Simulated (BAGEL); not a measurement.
# C4H3Cl (SMILES C#C/C=C/Cl) at 3 levels

Wanted: a comparison of 3 runs (B3LYP/6-31G*, PBE0/6-31G*, RI-MP2/6-31G*) of C4H3Cl. 

The results are computed with BAGEL 1.2.2.

4 further runs of the same task are left out: 1 that didn't finish, 3 set aside as unsound or not needed.

## 1. The system as given

The species is C4H3Cl (8 atoms), meant as a singlet with charge 0. As SMILES, `C#C/C=C/Cl`. The shape is that of a GFN2-xTB optimisation.

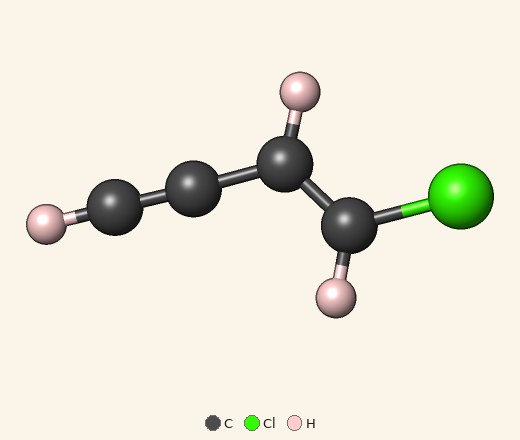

Viewed from a chosen angle; carbon dark grey, chlorine green, hydrogen pink.

## 2. The energy at B3LYP/6-31G(d) (density fitting with qzvpp-jkfit, spherical functions) (run 1)

The input, input.json:

```json
{ "bagel" : [

{
  "title" : "molecule",
  "basis" : "6-31gs.json",
  "df_basis" : "qzvpp-jkfit",
  "angstrom" : true,
  "geometry" : [
    { "atom" : "C", "xyz" : [      -0.451250,       1.033170,       1.866040 ] },
    { "atom" : "C", "xyz" : [      -0.001490,       0.506490,       0.884680 ] },
    { "atom" : "C", "xyz" : [       0.568720,      -0.092740,      -0.254840 ] },
    { "atom" : "C", "xyz" : [      -0.170530,      -0.694410,      -1.183110 ] },
    { "atom" : "Cl", "xyz" : [       0.509860,      -1.430170,      -2.576000 ] },
    { "atom" : "H", "xyz" : [      -0.854800,       1.479130,       2.725510 ] },
    { "atom" : "H", "xyz" : [       1.645700,      -0.040220,      -0.336860 ] },
    { "atom" : "H", "xyz" : [      -1.246220,      -0.761260,      -1.125420 ] }
  ]
},

{ "title" : "ks", "xc_func" : "b3lyp" },

{ "title" : "print", "file" : "orbitals.molden", "orbitals" : true }

]}
```

The basis set 6-31G* is read from a file made from the Basis Set Exchange's data (not shown).

Started as:

```
BAGEL_NUM_THREADS=1 BAGEL input.json > input.out
```

The program printed:

```text
* using 1 threads per process

  ===============================================================
  ===============================================================

  *** Geometry ***

  { "atom" : "C", "xyz" : [     -0.852739,      1.952408,      3.526305 ] },
  { "atom" : "C", "xyz" : [     -0.002816,      0.957127,      1.671803 ] },
  { "atom" : "C", "xyz" : [      1.074725,     -0.175253,     -0.481578 ] },
[... 4 lines of this table left out ...]
  { "atom" : "H", "xyz" : [     -2.355014,     -1.438573,     -2.126736 ] },

  Number of auxiliary basis functions:      482

  Since a DF basis is specified, we compute 2- and 3-index integrals:
    o Being stored without compression. Storage requirement is 0.025 GB

  Number of basis functions:       80
  Number of electrons      :       44

    * METHOD: MOLECULE                             0.59

  *** Kohn-Sham DFT ***

    * Removing 14319 points whose weight is below 1.00e-10
    * Grid points: 104929

  === Nuclear Repulsion ===
   168.1458258346

       - DIIS with orbital gradients will be used.

  === KS iteration (b3lyp / 6-31gs.json) ===
      0       -539.29708782          0.15280021           0.77
      1       -307.44599357          0.22397693           0.71
      2       -442.07637883          0.15497660           0.64
[... 22 lines of this table left out ...]
     25       -614.32248914          0.00000001           0.70
    * SCF iteration converged.

    * Permanent dipole moment:
           (    0.179048,    -0.181869,    -0.353882) a.u.

    * METHOD: KS                                  19.97

    * METHOD: PRINT                                0.01

  ===============================================================
```

Run time: 21 s. Hardware: 1 thread of Intel Xeon at 2.50GHz (Skylake/Cascade Lake), shared host; peak memory 0.41 GiB.

## 3. The energy at PBE0/6-31G(d) (density fitting with qzvpp-jkfit, spherical functions) (run 2)

The input, dft.json:

```json
{ "bagel": [

{
  "title": "molecule",
  "basis": "6-31gs.json",
  "df_basis": "qzvpp-jkfit",
  "angstrom": true,
  "geometry": [
    { "atom": "C", "xyz": [      -0.451250,       1.033170,       1.866040 ] },
    { "atom": "C", "xyz": [      -0.001490,       0.506490,       0.884680 ] },
    { "atom": "C", "xyz": [       0.568720,      -0.092740,      -0.254840 ] },
    { "atom": "C", "xyz": [      -0.170530,      -0.694410,      -1.183110 ] },
    { "atom": "Cl", "xyz": [       0.509860,      -1.430170,      -2.576000 ] },
    { "atom": "H", "xyz": [      -0.854800,       1.479130,       2.725510 ] },
    { "atom": "H", "xyz": [       1.645700,      -0.040220,      -0.336860 ] },
    { "atom": "H", "xyz": [      -1.246220,      -0.761260,      -1.125420 ] }
  ]
},

{
  "title": "ks",
  "xc_func": "pbe0",
  "charge": 0
},

{
  "title": "print",
  "file": "orbitals.molden",
  "orbitals": true
}

]}
```

The basis set 6-31G* is read from a file made from the Basis Set Exchange's data (not shown).

Started as:

```
BAGEL_NUM_THREADS=1 BAGEL dft.json > dft.out
```

The program printed:

```text
* using 1 threads per process

  ===============================================================
  ===============================================================

  *** Geometry ***

  { "atom" : "C", "xyz" : [     -0.852739,      1.952408,      3.526305 ] },
  { "atom" : "C", "xyz" : [     -0.002816,      0.957127,      1.671803 ] },
  { "atom" : "C", "xyz" : [      1.074725,     -0.175253,     -0.481578 ] },
[... 4 lines of this table left out ...]
  { "atom" : "H", "xyz" : [     -2.355014,     -1.438573,     -2.126736 ] },

  Number of auxiliary basis functions:      482

  Since a DF basis is specified, we compute 2- and 3-index integrals:
    o Being stored without compression. Storage requirement is 0.025 GB

  Number of basis functions:       80
  Number of electrons      :       44

    * METHOD: MOLECULE                             0.66

  *** Kohn-Sham DFT ***

    * Removing 14319 points whose weight is below 1.00e-10
    * Grid points: 104929

  === Nuclear Repulsion ===
   168.1458258346

       - DIIS with orbital gradients will be used.

  === KS iteration (pbe0 / 6-31gs.json) ===
      0       -539.05367700          0.15245234           0.81
      1       -309.38181952          0.22894583           0.59
      2       -441.97612672          0.15539059           0.61
[... 22 lines of this table left out ...]
     25       -613.96633460          0.00000000           0.72
    * SCF iteration converged.

    * Permanent dipole moment:
           (    0.182707,    -0.184018,    -0.358380) a.u.

    * METHOD: KS                                  18.76

    * METHOD: PRINT                                0.01

  ===============================================================
```

It took 20 s on 1 thread of Intel Xeon at 2.50GHz (Skylake/Cascade Lake), shared host; peak memory 0.41 GiB.

## 4. A single-point energy at RI-MP2/6-31G(d) (density fitting with qzvpp-jkfit, spherical functions) (run 3)

The input, job.json:

```json
{ "bagel" : [

{
  "title" : "molecule",
  "basis" : "6-31gs.json",
  "df_basis" : "qzvpp-jkfit",
  "angstrom" : "true",
  "geometry" : [
    { "atom" : "C", "xyz" : [   -0.451250,    1.033170,    1.866040 ] },
    { "atom" : "C", "xyz" : [   -0.001490,    0.506490,    0.884680 ] },
    { "atom" : "C", "xyz" : [    0.568720,   -0.092740,   -0.254840 ] },
    { "atom" : "C", "xyz" : [   -0.170530,   -0.694410,   -1.183110 ] },
    { "atom" : "Cl", "xyz" : [    0.509860,   -1.430170,   -2.576000 ] },
    { "atom" : "H", "xyz" : [   -0.854800,    1.479130,    2.725510 ] },
    { "atom" : "H", "xyz" : [    1.645700,   -0.040220,   -0.336860 ] },
    { "atom" : "H", "xyz" : [   -1.246220,   -0.761260,   -1.125420 ] }
  ]
},
{ "title" : "hf" },
{ "title" : "mp2", "ncore" : 9 }

]}
```

The basis set 6-31G* is read from a file made from the Basis Set Exchange's data (not shown).

Started as:

```
BAGEL_NUM_THREADS=1 BAGEL job.json > job.out
```

The program printed:

```text
* using 1 threads per process

  ===============================================================
  ===============================================================

  *** Geometry ***

  { "atom" : "C", "xyz" : [     -0.852739,      1.952408,      3.526305 ] },
  { "atom" : "C", "xyz" : [     -0.002816,      0.957127,      1.671803 ] },
  { "atom" : "C", "xyz" : [      1.074725,     -0.175253,     -0.481578 ] },
[... 4 lines of this table left out ...]
  { "atom" : "H", "xyz" : [     -2.355014,     -1.438573,     -2.126736 ] },

[... 23 lines left out ...]
    * SCF iteration converged.
[... 1 line left out ...]
    * Permanent dipole moment:
[... 2 lines left out ...]
    * METHOD: HF                                   2.27

  *** RHF ***

  === Nuclear Repulsion ===
   168.1458258346

      * DIIS with orbital gradients will be used.

  === RHF iteration (6-31gs.json) ===
      0       -612.60403008          0.00000000           0.09
    * SCF iteration converged.

    * Permanent dipole moment:
           (    0.214542,    -0.221850,    -0.429582) a.u.

  === DF-MP2 calculation ===

    * freezing 9 orbitals
    * 3-index integral transformation done
    * assembly done

      MP2 correlation energy:   -0.6214826474      0.08

      MP2 total energy:       -613.2255127284

    * METHOD: MP2                                  0.33

  ===============================================================
```

It took 3.6 s on 1 thread of Intel Xeon at 2.50GHz (Skylake/Cascade Lake), shared host.

## 5. The series

```tsv
run	level	frozen core orbitals	energy (Eh)	dipole moment (D)	HOMO energy (eV)	LUMO energy (eV)	wall time
1	B3LYP/6-31G* (density fitting with qzvpp-jkfit, spherical functions)	–	-614.322489	1.11	-6.58	-1.02	21 s
2	PBE0/6-31G* (density fitting with qzvpp-jkfit, spherical functions)	–	-613.966335	1.12	-6.87	-0.90	20 s
3	RI-MP2/6-31G* (density fitting with qzvpp-jkfit, spherical functions)	9	-613.225513	–	–	–	3.6 s
```

## 6. Results

| quantity | value |
| --- | --- |
| run 3: total energy | -613.22551 Eh |
| run 3: correlation energy (9 core orbitals frozen) | -621.5 mEh |

**Reading.** Totals of different functionals can't be ranked against each other. All runs together took 45 s, the longest 21 s.
